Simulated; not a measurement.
**Single-point calculation of CaMg$_{2}$O$_{3}$**

System: CaMg$_{2}$O$_{3}$ (6 atoms in the cell).
Method: DFT, r2SCAN, plane waves, PAW, no spin polarisation.

The structure was made by a generator, so it may or may not be a known phase. Figures and captions count atoms from 1; the log counts them from 0 in places.

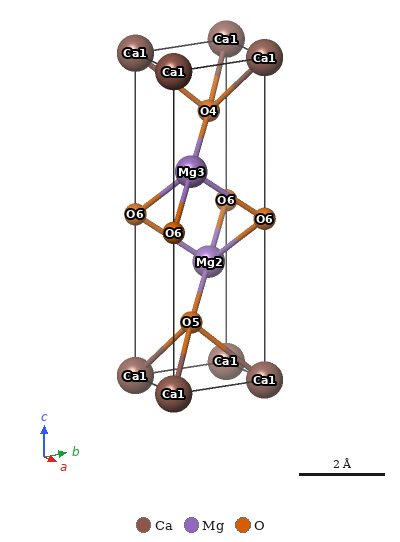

Figure 1. The structure (ball-and-stick view of the cell of the calculation, seen slightly off an axis; atoms are numbered from 1 in the order of the input). Near neighbours in the crystal (not all of them lie inside the picture): Ca has 6 O at 2.33 Å; Mg has 6 O at 2.18 Å; O has 3 Ca at 2.33 Å and 3 Mg at 2.18 Å; O has 6 Mg at 2.18 Å.

The input
```yaml
crystal:
  lattice:
    - [3.1487951315, 0.0, 0.0]
    - [-1.5743975658, 2.7269365752, 0.0]
    - [0.0, 0.0, 7.7326072258]
  atoms:
    - { symbol: Ca, position: [0.0, 0.0, 0.0] }
    - { symbol: Mg, position: [0.3333333333, 0.6666666667, 0.3436237572] }
    - { symbol: Mg, position: [0.6666666667, 0.3333333333, 0.6563762428] }
    - { symbol: O, position: [0.3333333333, 0.6666666667, 0.8116721807] }
    - { symbol: O, position: [0.6666666667, 0.3333333333, 0.1883278193] }
    - { symbol: O, position: [0.0, 0.0, 0.5] }
basis:
  ecutwfc: 500
kpoints:
  mp_grid: { grid: [12, 12, 4] }
hamiltonian:
  xc: r2scan
scf:
  occupations: { method: fermi_dirac, width: 0.005 }
output:
  forces: true
  eigenvalues: true
  stress: true
```

Launch command:
```bash
dft run input.yaml --threads 1 --pin off --max-ram 2560MiB --backend cpu --events-out ev --progress --plain --runs-dir out
```

The program's output
```
Engine: dft, aarch64-unknown-linux-gnu
Pseudopotentials: kind: paw
Pseudopotential: Ca, paw, valence charge 10, recommended cutoff 500 eV (meta_gga), Ca.paw
Pseudopotential: Mg, paw, valence charge 10, recommended cutoff 500 eV (meta_gga), Mg.paw
Pseudopotential: O, paw, valence charge 6, recommended cutoff 500 eV (meta_gga), O.paw
Functional definition: r2SCAN
  parameter k0 = 0.174
  parameter k1 = 0.065
  parameter a1 = 4.9479
  exchange = r2scan_x(k0 = k0, k1 = k1, a1 = a1)
  correlation = r2scan_c
Crystal: 6 atoms, lattice volume = 66.397 Å³
Basis set: ecut = 500 eV, 1661 PW (Γ), exchange–correlation on 96×96×240 points (64 copies of the dense FFT grid, shifted against one another)
Bands: 30, of which v1, the nominal top of the filled ones, is band 24 counted from 1 (23 counted from 0)
Symmetry: 12 space group operations
Space group: P-3m1 (ITA 164), of the structure as read, at distance tolerance 4.0e-5 Å
k-points: 69 of 576
Non-local potential: Ca, projectors of the file, l = 0: 3, l = 1: 2, l = 2: 2
Non-local potential: Mg, projectors of the file, l = 0: 3, l = 1: 2, l = 2: 1
Non-local potential: O, projectors of the file, l = 0: 2, l = 1: 2, l = 2: 1
PAW form: soft (Blöchl's): semilocal exchange-correlation on the pseudo side does not see the compensation charge
PAW frozen core: Ca, regenerated for the run's functional (the file was generated under x = pbe(κ = 0.804, μ = 0.2195149727645171), c = pbe(β = 0.06672455060314922))
PAW frozen core: Mg, regenerated for the run's functional (the file was generated under x = pbe(κ = 0.804, μ = 0.2195149727645171), c = pbe(β = 0.06672455060314922))
PAW frozen core: O, regenerated for the run's functional (the file was generated under x = pbe(κ = 0.804, μ = 0.2195149727645171), c = pbe(β = 0.06672455060314922))
PAW one-centre angular grid: Ca, 302 points (default); XC on 160 Gauss nodes
PAW one-centre angular grid: Mg, 302 points (default); XC on 224 Gauss nodes
PAW one-centre angular grid: O, 302 points (default); XC on 160 Gauss nodes
Initial density: superposition of atomic densities (neutral atoms: chi_scale 0, normalization atom), corrected by the library's trained network
Initial wavefunctions: pseudopotential atomic-orbital guess
Functional: x = r2scan, c = r2scan; τ floored in thin density (d = 2e-4 eV/Å³)
SCF iter   1: F=—  HF=-7389.995357 eV  |F-HF|=—  |Δ(HF+E_count)|=         —  Δρ=1.08e-2  dr2=7.70e-2  dr2_τ=1.90e-1  ethr=1.77e-3  ⟨swp⟩=8.6  Hψ=11252  notcnv=0
preconditioner: auto → Resta (q_TF=auto, 2.585 Å⁻¹)  ε∞=3.2  [insulator: Δε(μ)=4.969 eV  Ē_g=16.831 eV  σ=0.005 eV  W_gap=1.00  n_scr=24 (ndim 8)  ℏωp=25.0 eV  f_vac=0.000  D(μ)=0.00/eV (n_scr^D=0)  ε∞_Penn≈3.2]
SCF iter   2: F=—  HF=-7390.222309 eV  |F-HF|=—  |Δ(HF+E_count)|=   2.27e-1  Δρ=5.25e-3  dr2=1.02e-2  dr2_τ=1.73e-3  ethr=1.61e-4  ⟨swp⟩=3.1  Hψ=4403  notcnv=0  defer=84
SCF iter   3: F=—  HF=-7390.221707 eV  |F-HF|=—  |Δ(HF+E_count)|=   6.03e-4  Δρ=1.99e-3  dr2=1.54e-3  dr2_τ=1.84e-4  ethr=2.12e-5  ⟨swp⟩=2.8  Hψ=3491  notcnv=0  defer=15
automatic band count: iteration 3 solves 29 bands in place of 30: the levels show a gap, and the empty bands left out lie too high to hold charge; the band table lists the bands solved (type scf.n_extra_bands for more)
SCF iter   4: F=—  HF=-7390.221607 eV  |F-HF|=—  |Δ(HF+E_count)|=   9.99e-5  Δρ=6.74e-4  dr2=2.15e-4  dr2_τ=4.67e-5  ethr=3.20e-6  ⟨swp⟩=2.0  Hψ=3012  notcnv=0  defer=15
SCF iter   5: F=—  HF=-7390.221573 eV  |F-HF|=—  |Δ(HF+E_count)|=   3.40e-5  Δρ=1.43e-4  dr2=8.06e-6  dr2_τ=1.62e-6  ethr=4.47e-7  ⟨swp⟩=2.0  Hψ=3110  notcnv=0  defer=15
SCF iter   6: F=—  HF=-7390.221575 eV  |F-HF|=—  |Δ(HF+E_count)|=   2.60e-6  Δρ=3.66e-5  dr2=4.33e-7  dr2_τ=9.33e-8  ethr=1.68e-8  ⟨swp⟩=2.1  Hψ=2781  notcnv=0  defer=15
SCF iter   7: F=-7390.221576 eV  HF=-7390.221576 eV  |F-HF|=3.04e-8  |Δ(HF+E_count)|=   1.64e-7  Δρ=9.64e-6  dr2=6.43e-8  dr2_τ=3.44e-9  ethr=2.08e-10  ⟨swp⟩=6.7  Hψ=8657  notcnv=0
SCF 1 converged in 7 iterations: F = -7390.221576 eV  dr2 = 6.43e-8
  greatest PAW one-centre occupation: 1.000 electrons in one spin orbital (limit 2), on the Mg atom at site 2 (counted from 0), in its partial waves of l = 0
```

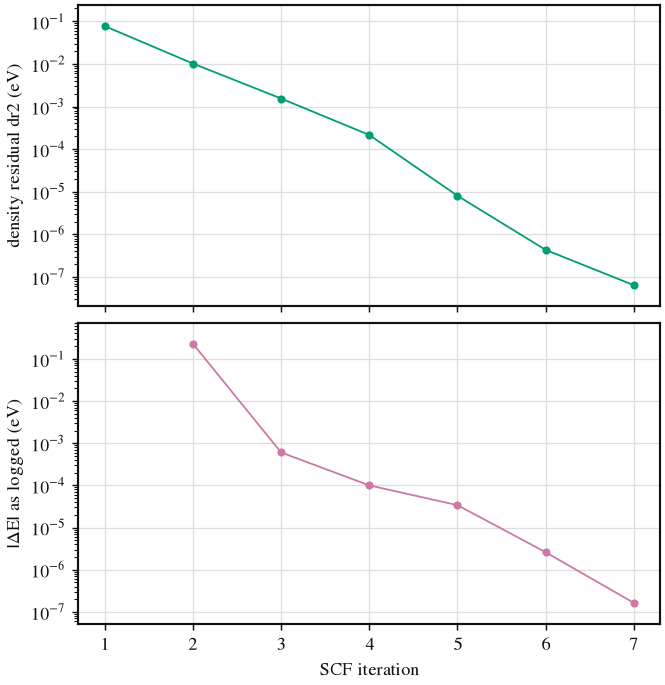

Figure 2. Convergence of the self-consistent field: density residual dr2 and size of the energy change against the SCF iteration. The residual falls at every step.

```
SCF converged after 7 iterations
Free energy (F): -7390.221576 eV
Harris-Foulkes:  -7390.221576 eV  (|F-HF|=3.04e-8)
Internal energy: -7390.221576 eV  (E = F + TS)
E sigma→0 (E₀):  -7390.221576 eV
Fermi energy:    9.897799 eV
--- Per-component energies (eV) ---
  E_band       = -753.365482
  E_kinetic    = 968.118460
  E_local      = -4236.806772  (includes V_loc(G=0)·N_el)
  E_nonlocal   = 395.625790
  E_hartree    = 1470.096402
  E_xc         = -417.864994
  E_vxc        = -599.553971  (∫ρ·V_xc dr)
  E_paw        = -1936.349064  (= ΣΔE_a)
  E_vpaw       = -258.879494  (= ΣTr[D̂ρ^β])
  E_aug_tail   = 0.003028  (compensation charges beyond the density's cutoff)
  E_vtau       = 37.928443  (kinetic-family band-sum trace: ∫τ·v_τ [+ j·A + Jᵃ·Aᵃ] dr)
  E_ewald      = -3632.675522
  E_core_change = -0.368904  (= ΣΔE_core)
  E_smearing   = -0.000000  (= −TS)
  E_closure    = -0.000000  (closes the sum)
  Σ components = -7390.221576   (vs F -7390.221576, Δ=0.00e0)
--- Forces (eV/Å), atoms counted from 1 ---
  atom   1  Ca     0.00000000     0.00000000     0.00000000
  atom   2  Mg     0.00000000    -0.00000000     0.01408200
  atom   3  Mg    -0.00000000     0.00000000    -0.01408200
  atom   4  O      0.00000000    -0.00000000    -0.05039764
  atom   5  O     -0.00000000     0.00000000     0.05039764
  atom   6  O      0.00000000    -0.00000000     0.00000000
  max |Σ_I F_I| component: 9.25e-18 eV/Å
--- Stress (GPa, compression-positive) ---
       -4.178595      -0.000000       0.000000
       -0.000000      -4.178595      -0.000000
        0.000000      -0.000000      -3.826049
  P = ⅓ Tr σ = -4.0611 GPa (-40.611 kbar)
--- Band table (eV; the first three rows and the last of 69) ---
  k-point 0: bands = ["-67.9153", "-67.9122", "-33.0653", "-33.0337", "-32.9996", "-32.9996", "-32.9956", "-32.9956", "-31.6170", "-12.5552", "-11.4349", "-11.4349", "-10.0761", "-9.2467", "-8.4861", "4.2228", "4.7470", "6.5740", "6.5740", "6.7967", "6.7967", "7.3138", "7.3138", "7.4369", "12.3587", "14.1286", "15.1947", "15.1947", "15.2165"]
  k-point 1: bands = ["-67.9153", "-67.9122", "-33.0650", "-33.0340", "-32.9996", "-32.9996", "-32.9956", "-32.9956", "-31.6170", "-12.5598", "-11.4349", "-11.4349", "-9.9836", "-9.4031", "-8.4160", "3.9099", "5.2988", "6.5149", "6.5149", "6.9103", "6.9103", "7.0937", "7.2580", "7.2580", "12.7431", "14.1224", "14.7253", "15.1997", "15.1997"]
  k-point 2: bands = ["-67.9153", "-67.9122", "-33.0648", "-33.0343", "-32.9996", "-32.9996", "-32.9956", "-32.9956", "-31.6170", "-12.5642", "-11.4349", "-11.4349", "-9.8054", "-9.6322", "-8.3588", "3.7410", "5.9360", "6.4763", "6.4763", "6.5300", "7.0633", "7.0633", "7.1423", "7.1423", "13.5036", "13.6991", "14.3615", "15.2047", "15.2047"]
  k-point 68: bands = ["-67.9111", "-67.9111", "-33.0450", "-33.0450", "-33.0267", "-33.0173", "-33.0173", "-33.0142", "-31.4444", "-12.3532", "-12.3532", "-11.6308", "-9.0912", "-8.7522", "-8.7522", "4.4084", "4.4084", "4.6323", "5.0993", "5.0993", "5.8530", "6.3376", "6.3376", "6.6775", "14.8071", "14.8071", "16.3061", "17.5045", "17.5045"]
```

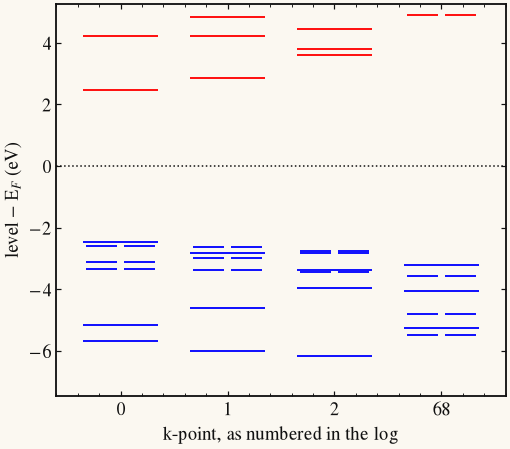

Figure 3. Kohn–Sham levels near the Fermi level (dotted) at the few k-points that the log prints; levels within 0.02 eV of each other stand side by side. Among these points the highest filled and lowest empty levels are 4.92 eV apart, which is the gap on the mesh.

Summary

```csv
quantity,value
outcome,converged
space group (tolerance 0.01 Å),P-3m1 (164)
electrons treated,48
free energy,−7390.2216 eV
Fermi energy,9.898 eV
gap on the k-point mesh,4.92 eV
pressure,−4.06 GPa
largest force (length of the vector),0.050 eV/Å
hardware,"1 thread of Arm Neoverse N1, 98 GiB of memory available, shared host"
wall time,30 s
peak memory,0.55 GiB
```

Notes

Settings chosen away from the usual ones: scf.occupations.method set to fermi_dirac (from gaussian); scf.occupations.width set to 0.005 (from 0.02).
